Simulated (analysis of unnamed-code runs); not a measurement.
# Formation energy of H_i in BAs

An H interstitial, placed at a bond centre next to As (H_i) in BAs (F4̄3m), in a supercell of 54 atoms. The energies are PBEsol results of GPAW. Formation energies are given with chemical potentials of the pure elements. Each straight piece belongs to one charge state, whose charge is the slope; dots mark the transition levels.

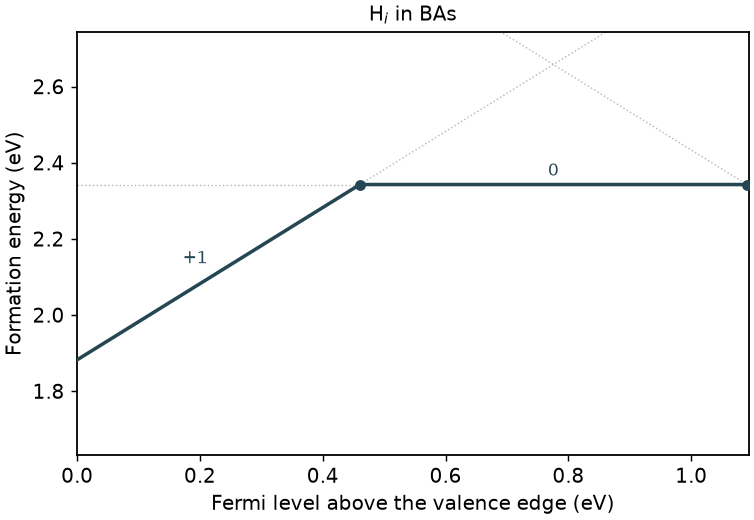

From the valence edge to the conduction edge the lowest charge state goes +1 → 0 → −1. The transition levels are ε(+1/0) = 0.46 eV and ε(0/−1) = 1.09 eV, counted from the valence edge. ε(0/−1) lies so close to a band edge that a cell of 54 atoms can't tell it from a shallow level.

Charge states from +1 to −1 were run. Only this site was run; in some charge states another one may be lower. Charged states carry corrections for the periodic images and the potential's zero, of up to 0.22 eV. PBEsol gives a gap of 1.09 eV, probably less than the measured one, and it can misplace deep levels by several tenths of an eV. The chemical potential of H is that of the pure element; where a compound with the host's elements holds it more firmly, the true limit is lower, which raises all these energies alike and leaves the levels alone.

Unless a measurement is named, the values are calculated.

Measured cost of runs, whether or not they are used above, all on 4 MPI ranks of Arm Neoverse V1, shared host:

| program | run | level | formula | atoms | charge | k-mesh | cutoff | runs | wall time |
| --- | --- | --- | --- | --- | --- | --- | --- | --- | --- |
| Quantum ESPRESSO's pw.x and pp.x | relaxation of atoms and post-processing | PBEsol | B27As27H | 55 | -1 to +1 | – | 544.2 eV | 2 | 16 to 23 min each |
| Quantum ESPRESSO's pw.x and pp.x | SCF and post-processing | PBEsol | BAs | 54 | 0 | 2×2×2 | 544.2 eV | 1 | 2.2 min |
| Quantum ESPRESSO's pw.x and pp.x | SCF and post-processing | PBEsol | B27As27H | 55 | -1 to +1 | 2×2×2 | 544.2 eV | 2 | 3.8 to 4.2 min each |
| Quantum ESPRESSO's pw.x and pp.x | relaxation of atoms and post-processing | PBEsol, spin-polarised | B27As27H | 55 | 0 | – | 544.2 eV | 1 | 31 min |
| Quantum ESPRESSO's pw.x and pp.x | SCF and post-processing | PBEsol, spin-polarised | B27As27H | 55 | 0 | 2×2×2 | 544.2 eV | 1 | 8.5 min |
